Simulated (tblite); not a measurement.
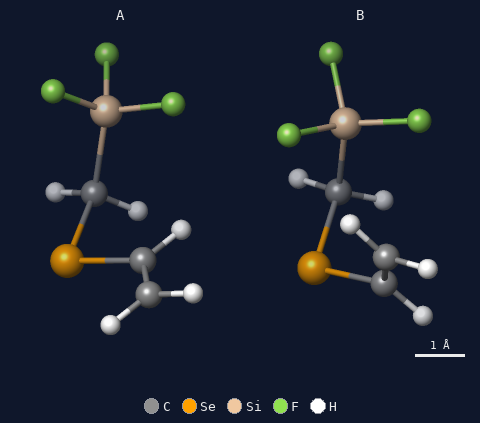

Two geometries of C₃H₅F₃SeSi, drawn at one scale. One is the start of a relaxation, the other its converged end. Style: ball-and-stick. Shown from a free direction.

Theory: GFN2-xTB geometry optimisation, gas phase (tblite 0.8.0). 

Q: Which one is relaxed?

A: Structure A is the relaxed one. After 146 geometry steps the energy has fallen by 71.0 kJ/mol. The largest move after the best rigid fit is that of an H atom, 2.08 Å. Largest moves by element: H 2.08 Å, F 0.99 Å, C 0.78 Å, Se 0.43 Å, Si 0.38 Å. Among the contacts that change: F–Si 1.695 → 1.586 Å, F–Si 1.664 → 1.580 Å, C–H 1.131 → 1.090 Å, C–Se 1.923 → 1.900 Å. Bond angles that change, for instance: C–Se–C 107.1° → 98.0°, Se–C–Si 105.3° → 113.7°, C–Si–F 107.0° → 114.7°. Among other motions, groups turn about C–Se by about 85°.

The GFN2-xTB geometry optimisation behind this (13 atoms in its input) took 1.7 s on one thread of Arm Neoverse N1, with a peak memory of 0.18 GiB. The host was shared with other jobs.
